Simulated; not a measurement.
A series of calculations on BHSOClF

Part 1: Relaxation

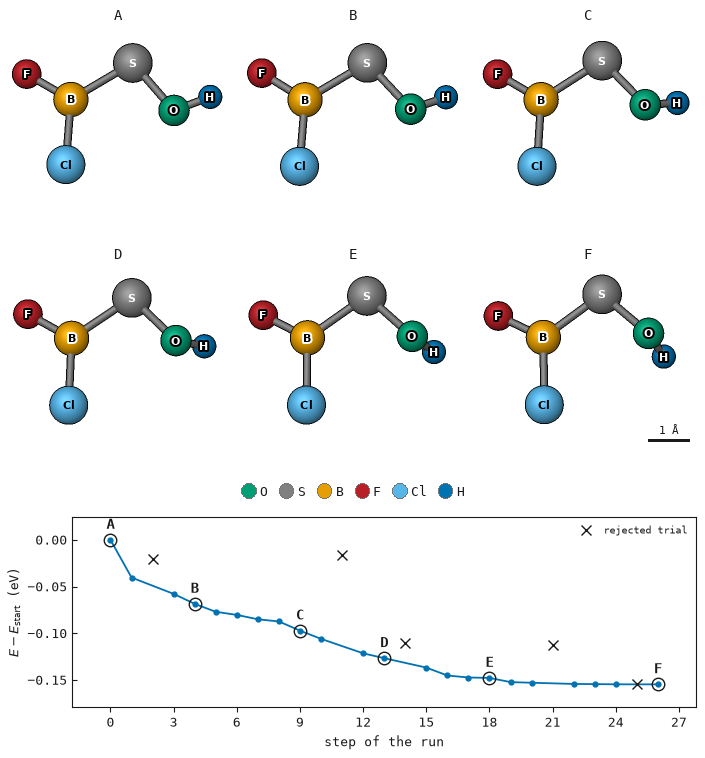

Frames of a relaxation of BHSOClF, marked on the history of the run. A ball-and-stick model, seen at a tilt.

The run was meant to prepare an end point of a later path (torsion) calculation, from a guessed geometry; whether the relaxed structure still is that end point isn't judged here.

The calculation used an electronic-structure code, RKS PBE-D4/def2-SVP. Set-up: no spin polarisation; force threshold 0.015 eV/Å; at most 40 steps.

Q: What happens along the run?

A: The atom that moves furthest after the best rigid fit is the H atom (0.74 Å). Largest moves by element: H 0.74 Å, O 0.52 Å, S 0.23 Å, Cl 0.21 Å, F 0.13 Å, B 0.07 Å. Among the contacts that change: B–Cl 1.714 → 1.757 Å, O–S 1.673 → 1.698 Å, B–S 1.790 → 1.811 Å, H–O 0.964 → 0.980 Å. Bond angles that change, for instance: O–S–B 98.9° → 102.9°. Among other motions, groups turn about O–S by about 95°. Over 21 accepted moves (26 points after the start) the energy falls by 0.155 eV. Largest force component: 0.94 eV/Å at the start, 0.0027 eV/Å at the end. The line search rejected the trial steps at points 2, 11, 14, 21, 25 of the run, counted from 0. The forces were under the threshold at step 24 (counted from 0), but the run went on from there. From step 0 to 4: the O atom moves most (0.15 Å), energy −0.069 eV. From step 4 to 9: the H atom moves most (0.20 Å), energy −0.029 eV. From step 9 to 13: the H atom moves most (0.15 Å), energy −0.029 eV. From step 13 to 18: the H atom moves most (0.19 Å), energy −0.021 eV. From step 18 to 26: the H atom moves most (0.17 Å), energy −0.007 eV.

```json
{"step": "0", "E − E(0), eV": "0.0000", "largest force component, eV/Å": "0.9440", "note": ""}
{"step": "1", "E − E(0), eV": "-0.0403", "largest force component, eV/Å": "0.5074", "note": ""}
{"step": "2", "E − E(0), eV": "-0.0205", "largest force component, eV/Å": "0.5352", "note": "rejected"}
{"step": "3", "E − E(0), eV": "-0.0578", "largest force component, eV/Å": "0.2442", "note": ""}
{"step": "4", "E − E(0), eV": "-0.0685", "largest force component, eV/Å": "0.1530", "note": ""}
{"step": "5", "E − E(0), eV": "-0.0770", "largest force component, eV/Å": "0.1206", "note": ""}
{"step": "6", "E − E(0), eV": "-0.0803", "largest force component, eV/Å": "0.2555", "note": ""}
{"step": "7", "E − E(0), eV": "-0.0850", "largest force component, eV/Å": "0.2607", "note": ""}
{"step": "8", "E − E(0), eV": "-0.0874", "largest force component, eV/Å": "0.6271", "note": ""}
{"step": "9", "E − E(0), eV": "-0.0972", "largest force component, eV/Å": "0.4390", "note": ""}
{"step": "10", "E − E(0), eV": "-0.1060", "largest force component, eV/Å": "0.3801", "note": ""}
{"step": "11", "E − E(0), eV": "-0.0167", "largest force component, eV/Å": "2.2408", "note": "rejected"}
{"step": "12", "E − E(0), eV": "-0.1214", "largest force component, eV/Å": "0.1110", "note": ""}
{"step": "13", "E − E(0), eV": "-0.1266", "largest force component, eV/Å": "0.2006", "note": ""}
{"step": "14", "E − E(0), eV": "-0.1103", "largest force component, eV/Å": "1.3417", "note": "rejected"}
{"step": "15", "E − E(0), eV": "-0.1367", "largest force component, eV/Å": "0.1663", "note": ""}
{"step": "16", "E − E(0), eV": "-0.1452", "largest force component, eV/Å": "0.1310", "note": ""}
{"step": "17", "E − E(0), eV": "-0.1473", "largest force component, eV/Å": "0.0890", "note": ""}
{"step": "18", "E − E(0), eV": "-0.1478", "largest force component, eV/Å": "0.1095", "note": ""}
{"step": "19", "E − E(0), eV": "-0.1522", "largest force component, eV/Å": "0.1356", "note": ""}
{"step": "20", "E − E(0), eV": "-0.1529", "largest force component, eV/Å": "0.1387", "note": ""}
{"step": "21", "E − E(0), eV": "-0.1121", "largest force component, eV/Å": "1.7380", "note": "rejected"}
{"step": "22", "E − E(0), eV": "-0.1542", "largest force component, eV/Å": "0.0697", "note": ""}
{"step": "23", "E − E(0), eV": "-0.1544", "largest force component, eV/Å": "0.0366", "note": ""}
{"step": "24", "E − E(0), eV": "-0.1546", "largest force component, eV/Å": "0.0150", "note": ""}
{"step": "25", "E − E(0), eV": "-0.1541", "largest force component, eV/Å": "0.0795", "note": "rejected"}
{"step": "26", "E − E(0), eV": "-0.1547", "largest force component, eV/Å": "0.0027", "note": ""}
```

Part 2: Relaxation

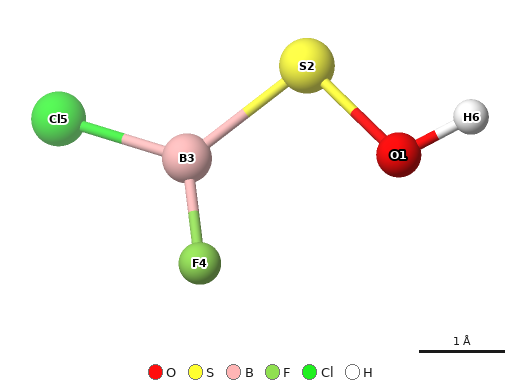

This is the input geometry for a relaxation of BHSOClF. Style: ball-and-stick. Shown at a tilt.

The run was meant to prepare an end point of a later path (torsion) calculation, from a guessed geometry; whether the relaxed structure still is that end point isn't judged here.

All numbers below come from RKS PBE-D4/def2-SVP.

Input file:
```yaml
crystal:
  periodic: [false, false, false]
  atoms:
    - { symbol: O, position_ang: [-1.35174, -0.26849, -0.73473] }
    - { symbol: S, position_ang: [-0.31359, -0.99124, 0.35981] }
    - { symbol: B, position_ang: [0.92208, 0.30039, 0.46224] }
    - { symbol: F, position_ang: [0.73278, 1.38288, -0.28361] }
    - { symbol: Cl, position_ang: [2.31457, 0.20798, 1.4571] }
    - { symbol: H, position_ang: [-2.04943, -0.90051, -0.94115] }
basis:
  gaussian: { orbitals: def2-SVP }
hamiltonian:
  xc: pbe
  dispersion: d4
relax:
  f_tol: 0.015
  max_steps: 40
```

Run as
```bash
dft run input.yaml --threads 1 --pin off --max-ram 2048MiB --backend cpu --events-out ev --progress --plain --runs-dir out
```

What does the optimiser find from here?

The energy falls by 4.65 kcal/mol in 14 accepted moves (18 points after the start). The largest force component goes from 1 to 0.0065 eV/Å. The line search rejected the trial steps at points 2, 8, 13, 17 of the run, counted from 0. H6 moves most after the best rigid fit: 0.66 Å. Largest moves by element: H 0.66 Å, O 0.51 Å, S 0.24 Å, Cl 0.15 Å, F 0.11 Å, B 0.10 Å. Among the contacts that change: B3–Cl5 1.714 → 1.765 Å, O1–S2 1.673 → 1.706 Å, O1–H6 0.964 → 0.979 Å, S2–B3 1.790 → 1.804 Å. Bond angles that change, for instance: S2–B3–Cl5 123.7° → 116.5°, S2–B3–F4 117.2° → 122.8°, O1–S2–B3 98.9° → 102.3°. Among other motions, groups turn about O1–S2 by about 85°. Cost: 50 s on 1 thread of Intel(R) Xeon(R) Platinum 8259CL CPU @ 2.50GHz (Skylake/Cascade Lake), with other jobs on the host, peak memory 0.19 GiB.

Final geometry:

```xyz
6

O    -1.6834   -0.3890   -0.3625
S    -0.3947   -0.9821    0.5844
B     0.8424    0.3193    0.4100
F     0.6734    1.3716   -0.3802
Cl    2.3301    0.1225    1.3395
H    -1.5131   -0.7114   -1.2715
```

The end point in the same view:

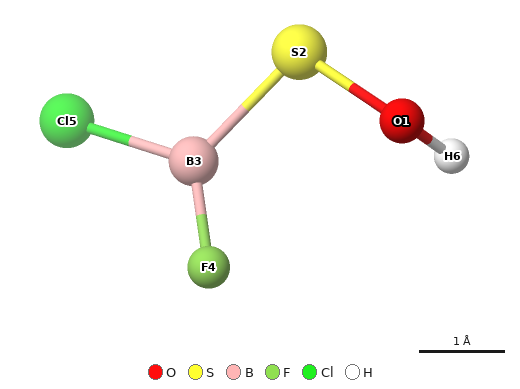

Part 3: Path

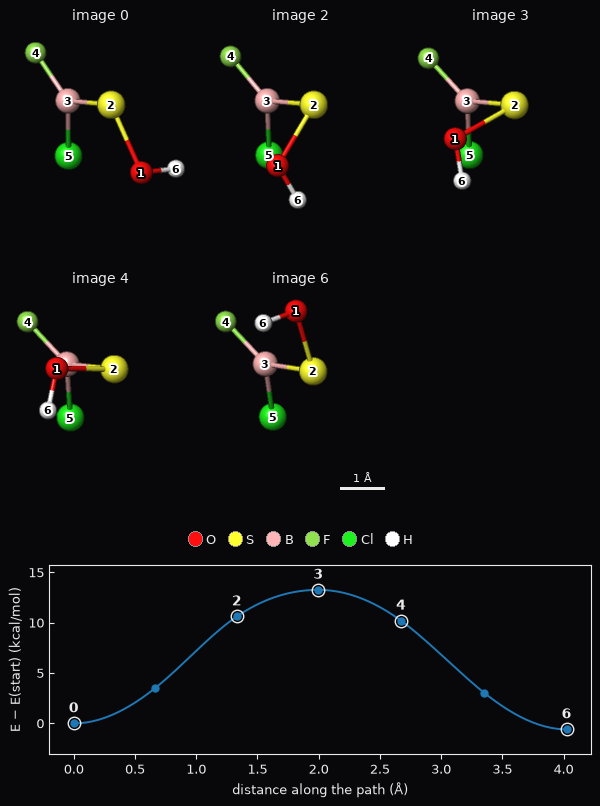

A nudged-elastic-band calculation for BHSOClF. Images are numbered from 0 (start) to 6 (end). The picture is a ball-and-stick view, seen from a free direction.

Method: RKS PBE-D4/def2-SVP. Settings: 5 movable images; climbing image; force threshold 0.03 eV/Å; iteration limit 60; starting path by image-dependent pair potential.

Q: What happens along the path, and what is the barrier?

A: Forward barrier 13.3 kcal/mol, backward barrier 13.9 kcal/mol, with image 3 at the top; the reaction energy is −0.6 kcal/mol. The motion is a rotation about the S2–B3 bond by about 180°. No bond forms or breaks between the ends. Bond angles that change up to the highest image, for instance: O1–S2–B3 102.9° → 86.5°, S2–B3–F4 116.8° → 120.4°. The band converged in 12 iterations. The largest component of the band force went from 1.7 to 0.017 eV/Å. The climbing image converged on the top of the path. Its vibrational analysis gives one imaginary mode (92i cm⁻¹), as a transition state must have.

Cost: 2 min on 1 thread of Intel(R) Xeon(R) Platinum 8259CL CPU @ 2.50GHz (Skylake/Cascade Lake) (shared host), peak memory 0.14 GiB.
